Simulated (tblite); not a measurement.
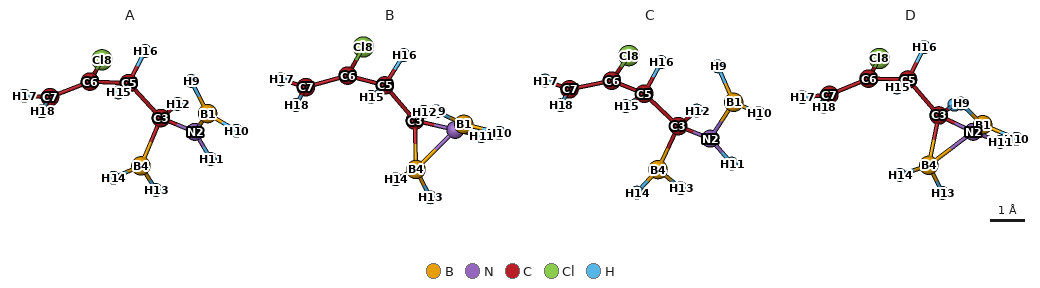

4 geometries from one relaxation of C$_{4}$H$_{10}$B$_{2}$ClN, in shuffled order. Style: ball-and-stick. Shown at a tilt.

Theory: GFN2-xTB geometry optimisation, gas phase (tblite 0.8.0). 

Q: Order the frames from highest to lowest energy.

A: C, A, D, B. They are steps 0, 97, 113, 183, at +35.6 kcal/mol, +7.62 kcal/mol, +4.18 kcal/mol relative to the last. The largest move after the best rigid fit is that of H9, 1.67 Å. By element the largest moves are H 1.67 Å, B 0.95 Å, N 0.60 Å, C 0.37 Å, Cl 0.31 Å. Some distances before and after: B1–B4 3.832 → 2.596 Å, N2–B4 2.428 → 1.714 Å, B1–N2 1.490 → 1.407 Å, N2–C3 1.423 → 1.475 Å. Among the angles between lasting bonds that change: N2–C3–B4 108.0° → 68.8°, B4–C3–H12 104.2° → 121.1°, B1–N2–C3 116.9° → 129.9°. Over 183 geometry steps the energy falls by 35.6 kcal/mol. Cost: 5.4 s on 1 thread of Intel(R) Xeon(R) Processor @ 2.50GHz (shared host).
